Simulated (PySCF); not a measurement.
Run report: C2H6F2OS, geometry relaxation

The run: geometry relaxation of C2H6F2OS. Method and program: PBE0-D3(BJ)/def2-SVPD geometry optimisation, gas phase (PySCF 2.14.0).

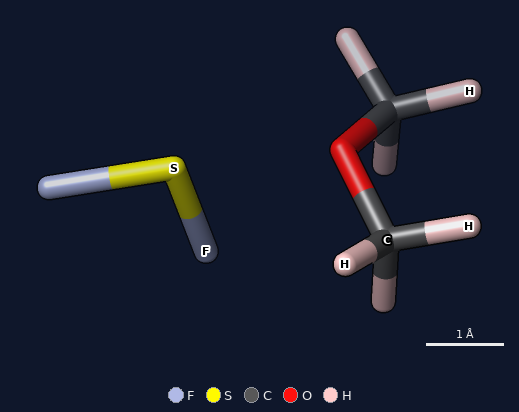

Fig. 1: The structure as given in the input (stick view, seen at an oblique angle).

Summary

```tsv
quantity	value
outcome	converged
total energy	−751.981119 hartree
dipole moment	3.62 D
point group	Cs
hardware	1 CPU thread, shared host
wall time	93 s
peak memory	0.83 GiB
```

Input file
```
{"job": {"xc": "PBE0", "basis": "def2-SVPD", "d3": "d3bj", "grid": 2, "kind": "geom", "shake": 0.01}, "charge": 0, "multiplicity": 1, "parts": [{"atoms": "0-2", "charge": 0, "multiplicity": 1}, {"atoms": "3-11", "charge": 0, "multiplicity": 1}]}
F     -0.522129     1.000232     0.087301
S      1.018840     1.293715     0.525289
F      1.483344    -0.257644     0.131193
C     -0.170662     4.004408    -0.151464
O      0.261320     3.334806     0.998789
C     -0.691085     3.305677     2.050329
H     -1.085935     3.509787    -0.550050
H      0.614038     3.962689    -0.885889
H     -0.437821     5.052274     0.098503
H     -1.597974     2.774148     1.749693
H     -0.955955     4.312264     2.378628
H     -0.218630     2.769110     2.887495
```

The first line tells a small driver script what to run in PySCF; the rest is the geometry in Å.

Launch command:
```bash
OMP_NUM_THREADS=1 python <driver script> task.json out
```

What the program printed
```
step   0  E = -751.97850914  max force = 0.027427
step   1  E = -751.98079338  max force = 0.005111
step   2  E = -751.98095860  max force = 0.002016
step   3  E = -751.98103069  max force = 0.001176
step   4  E = -751.98107892  max force = 0.001500
step   5  E = -751.98110343  max force = 0.001252
step   6  E = -751.98111696  max force = 0.000612
step   7  E = -751.98111944  max force = 0.000119
optimisation converged
```

Trajectory as extended XYZ (Å, eV, eV/Å), 8 frames, from step=0 to step=7
```
12
Properties=species:S:1:pos:R:3:forces:R:3 step=0 energy=-20462.37749
F    -0.5221    1.0002    0.0873   -0.4780   0.0952  -0.0670
S     1.0188    1.2937    0.5253    0.6556  -0.6168  -0.0591
F     1.4833   -0.2576    0.1312    0.0601   0.1399   0.0708
C    -0.1707    4.0044   -0.1515   -1.4104   0.2583   0.2452
O     0.2613    3.3348    0.9988   -0.1359   0.1458   0.5757
C    -0.6911    3.3057    2.0503    0.4956  -0.3174   0.1469
H    -1.0859    3.5098   -0.5501    0.3291   0.1643  -0.0063
H     0.6140    3.9627   -0.8859    0.5351   0.0117  -0.4198
H    -0.4378    5.0523    0.0985    0.2095  -0.1818  -0.1309
H    -1.5980    2.7742    1.7497   -0.1892  -0.1379  -0.1644
H    -0.9560    4.3123    2.3786    0.0173   0.3721  -0.0364
H    -0.2186    2.7691    2.8875   -0.0888   0.0667  -0.1549
12
Properties=species:S:1:pos:R:3:forces:R:3 step=1 energy=-20462.43965
F    -0.5578    0.9272    0.2554    0.2206   0.0128   0.0360
S     1.0340    1.1783    0.5977   -0.2404  -0.0424   0.0682
F     1.4311   -0.4180    0.5355    0.0236  -0.0077  -0.0729
C    -0.1775    4.0187   -0.3834    0.2628  -0.0686   0.1040
O     0.2782    3.4334    0.8169   -0.0105   0.0749  -0.0873
C    -0.6544    3.5173    1.8693   -0.0318   0.0600  -0.1261
H    -1.0690    3.4992   -0.7582   -0.1330  -0.0632  -0.0542
H     0.6345    3.9283   -1.1162   -0.0662   0.0099   0.0214
H    -0.4108    5.0812   -0.2208   -0.0274   0.0797  -0.0196
H    -1.5969    3.0169    1.5916   -0.0071   0.0132   0.0474
H    -0.8576    4.5734    2.1163   -0.0008  -0.0385   0.0060
H    -0.2142    3.0123    2.7330    0.0101  -0.0302   0.0770
12
Properties=species:S:1:pos:R:3:forces:R:3 step=2 energy=-20462.44414
F    -0.5569    0.9131    0.2701    0.1036   0.0293   0.0143
S     1.0273    1.1712    0.6180   -0.0991  -0.0307  -0.0241
F     1.4391   -0.4197    0.5198    0.0187  -0.0028  -0.0099
C    -0.1765    4.0223   -0.3917    0.0293  -0.0581   0.0545
O     0.2802    3.4473    0.8106   -0.0463  -0.0003   0.0266
C    -0.6534    3.5297    1.8633    0.0191   0.0271  -0.0272
H    -1.0743    3.4989   -0.7604   -0.0062   0.0135  -0.0079
H     0.6293    3.9255   -1.1277   -0.0077  -0.0045  -0.0073
H    -0.4107    5.0889   -0.2408   -0.0070   0.0044  -0.0130
H    -1.5971    3.0272    1.5943    0.0010   0.0027  -0.0051
H    -0.8596    4.5835    2.1118   -0.0030   0.0094   0.0007
H    -0.2127    3.0265    2.7310   -0.0024   0.0100  -0.0017
12
Properties=species:S:1:pos:R:3:forces:R:3 step=3 energy=-20462.44611
F    -0.5504    0.9108    0.2713    0.0062   0.0008  -0.0061
S     1.0296    1.1660    0.6208   -0.0065  -0.0028   0.0086
F     1.4472   -0.4227    0.5085    0.0083   0.0070  -0.0093
C    -0.1767    4.0104   -0.3892   -0.0605   0.0026   0.0102
O     0.2737    3.4493    0.8204   -0.0129  -0.0010  -0.0035
C    -0.6629    3.5479    1.8672    0.0318  -0.0349   0.0207
H    -1.0795    3.4900   -0.7547    0.0354   0.0183   0.0170
H     0.6268    3.9014   -1.1251    0.0189  -0.0174  -0.0071
H    -0.4065    5.0813   -0.2544    0.0067  -0.0248  -0.0060
H    -1.6062    3.0433    1.6015   -0.0103   0.0047  -0.0074
H    -0.8681    4.6042    2.1040   -0.0023   0.0247  -0.0050
H    -0.2260    3.0531    2.7426   -0.0148   0.0228  -0.0121
12
Properties=species:S:1:pos:R:3:forces:R:3 step=4 energy=-20462.44742
F    -0.5458    0.9048    0.2723   -0.0720  -0.0151  -0.0215
S     1.0292    1.1644    0.6269    0.0771   0.0176   0.0290
F     1.4592   -0.4195    0.4956    0.0005   0.0014  -0.0058
C    -0.1770    3.9924   -0.3873   -0.0502   0.0355  -0.0444
O     0.2669    3.4474    0.8304    0.0117  -0.0112   0.0112
C    -0.6724    3.5676    1.8711   -0.0019  -0.0233   0.0304
H    -1.0844    3.4765   -0.7455    0.0198  -0.0013   0.0115
H     0.6256    3.8632   -1.1213    0.0124  -0.0149  -0.0020
H    -0.3976    5.0676   -0.2724    0.0139  -0.0191   0.0050
H    -1.6167    3.0617    1.6100   -0.0062   0.0058  -0.0020
H    -0.8756    4.6292    2.0867   -0.0026   0.0122  -0.0032
H    -0.2425    3.0890    2.7584   -0.0025   0.0124  -0.0083
12
Properties=species:S:1:pos:R:3:forces:R:3 step=5 energy=-20462.44808
F    -0.5417    0.9009    0.2731   -0.0644  -0.0176  -0.0184
S     1.0314    1.1636    0.6340    0.0621   0.0190   0.0253
F     1.4691   -0.4168    0.4861   -0.0014   0.0058  -0.0008
C    -0.1782    3.9765   -0.3889   -0.0221   0.0286  -0.0404
O     0.2583    3.4452    0.8375    0.0248  -0.0145   0.0181
C    -0.6825    3.5843    1.8744   -0.0139  -0.0053   0.0073
H    -1.0901    3.4649   -0.7401    0.0021  -0.0079   0.0034
H     0.6245    3.8259   -1.1193    0.0005  -0.0082   0.0038
H    -0.3865    5.0553   -0.2907    0.0090  -0.0051   0.0044
H    -1.6278    3.0762    1.6201    0.0000   0.0033   0.0003
H    -0.8849    4.6503    2.0710    0.0003   0.0002  -0.0033
H    -0.2551    3.1216    2.7708    0.0029   0.0018   0.0002
12
Properties=species:S:1:pos:R:3:forces:R:3 step=6 energy=-20462.44845
F    -0.5416    0.8959    0.2725   -0.0280  -0.0033  -0.0073
S     1.0301    1.1668    0.6404    0.0315   0.0064   0.0132
F     1.4770   -0.4102    0.4829   -0.0003  -0.0019   0.0026
C    -0.1779    3.9636   -0.3910    0.0000   0.0125  -0.0239
O     0.2547    3.4414    0.8415    0.0060  -0.0007   0.0040
C    -0.6880    3.5940    1.8749   -0.0135   0.0028   0.0042
H    -1.0943    3.4559   -0.7356   -0.0031  -0.0044   0.0011
H     0.6233    3.7961   -1.1194   -0.0031  -0.0029   0.0019
H    -0.3748    5.0451   -0.3040    0.0034  -0.0002   0.0017
H    -1.6331    3.0831    1.6255    0.0029  -0.0004   0.0014
H    -0.8909    4.6627    2.0566    0.0029  -0.0052  -0.0021
H    -0.2618    3.1440    2.7782    0.0013  -0.0026   0.0031
12
Properties=species:S:1:pos:R:3:forces:R:3 step=7 energy=-20462.44852
F    -0.5406    0.8965    0.2729    0.0040  -0.0014   0.0001
S     1.0316    1.1676    0.6442   -0.0037   0.0025  -0.0010
F     1.4789   -0.4091    0.4850   -0.0009   0.0007   0.0061
C    -0.1790    3.9605   -0.3942    0.0044  -0.0044   0.0011
O     0.2525    3.4407    0.8404    0.0051   0.0033   0.0012
C    -0.6904    3.5957    1.8737   -0.0040   0.0029  -0.0054
H    -1.0975    3.4548   -0.7356   -0.0039   0.0002  -0.0015
H     0.6212    3.7861   -1.1220   -0.0026  -0.0005  -0.0004
H    -0.3706    5.0432   -0.3105   -0.0001   0.0018  -0.0007
H    -1.6347    3.0827    1.6262    0.0005  -0.0013   0.0005
H    -0.8943    4.6648    2.0513    0.0007  -0.0020   0.0001
H    -0.2633    3.1497    2.7785    0.0005  -0.0017   0.0000
```

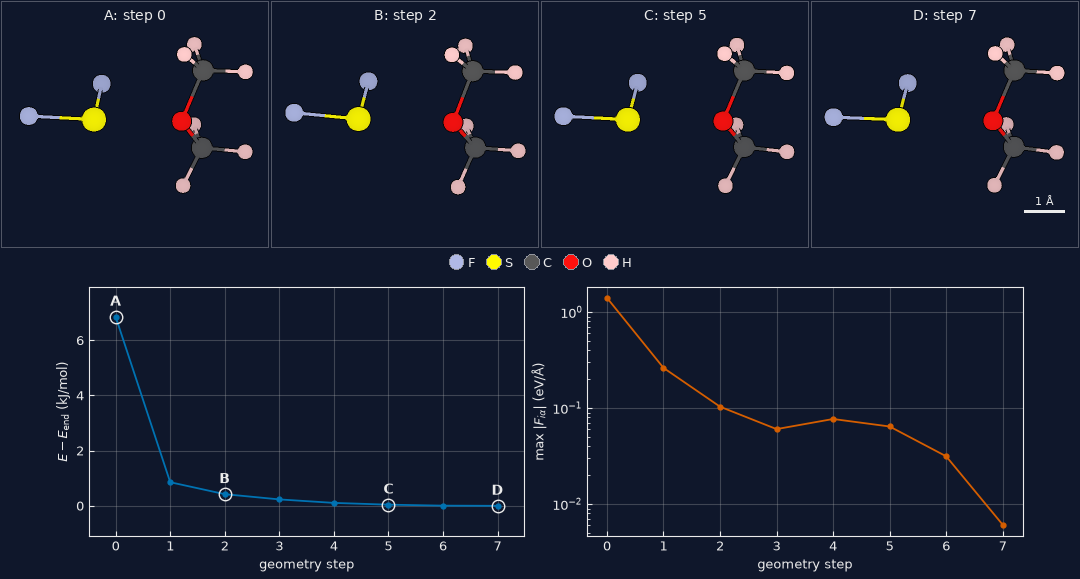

Fig. 2: Frames of the relaxation (ball-and-stick view, seen at a tilt) above the curves, on which the letters mark them (steps are counted from 0).

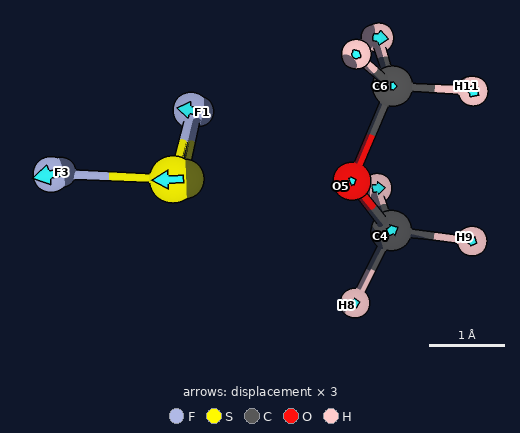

Fig. 3: Start (faint) and end (solid) with the displacements as teal arrows, magnified 3 times (ball-and-stick view, seen at a tilt). The two geometries are laid on each other by the best rigid fit. After 7 geometry steps the energy has fallen by 6.85 kJ/mol. Largest force component: 1.4 eV/Å at the start, 0.0061 eV/Å at the end. The largest move after the best rigid fit is that of S2, 0.15 Å. By element the largest moves are S 0.15 Å, F 0.14 Å, H 0.08 Å, C 0.06 Å, O 0.04 Å. Among the contacts that change: S2–F3 1.667 → 1.647 Å, C4–H8 1.076 → 1.096 Å, O5–C6 1.419 → 1.407 Å, C4–H7 1.114 → 1.103 Å. Among the angles that change: F1–S2–F3 91.9° → 94.6°. (Atoms are counted from 1 in the order of the input.)

Hardware used: one thread of Arm Neoverse V2. The machine was shared with other jobs.
